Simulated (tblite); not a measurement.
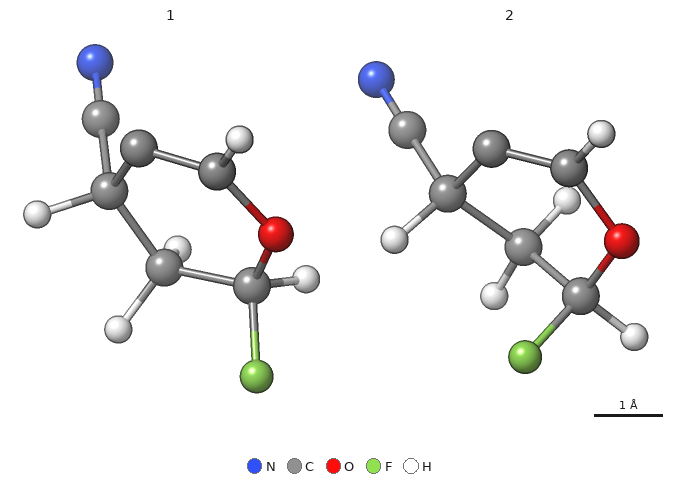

Two geometries of C6H5FNO (multiplicity 2), drawn at one scale. One is the start of a relaxation, the other its converged end. Style: ball-and-stick. Shown from a free direction.

These are results of GFN2-xTB geometry optimisation, gas phase in tblite, not measurements. 

**Which geometry has the lower energy?**

Structure 2 is the relaxed one. The energy falls by 80.6 kJ/mol in 96 geometry steps. The F atom moves most after the best rigid fit: 1.16 Å. Largest moves by element: F 1.16 Å, H 1.14 Å, N 0.90 Å, C 0.51 Å, O 0.14 Å. Among the contacts that change: C–C 1.465 → 1.530 Å, C–C 1.489 → 1.554 Å, C–H 1.143 → 1.090 Å, C–C 1.497 → 1.448 Å. Bond angles that change, for instance: C–C–C 117.5° → 106.1°, C–C–C 118.5° → 108.7°, C–C–C 120.0° → 127.6°. Groups turn about C–C by about 60°, C–C by about 50°, C–O by about 35°.

The GFN2-xTB geometry optimisation behind this (14 atoms in its input) took 0.6 s of wall time on one thread of Arm Neoverse V1, with a peak memory of 0.18 GiB. The host was shared, so the time is rough.
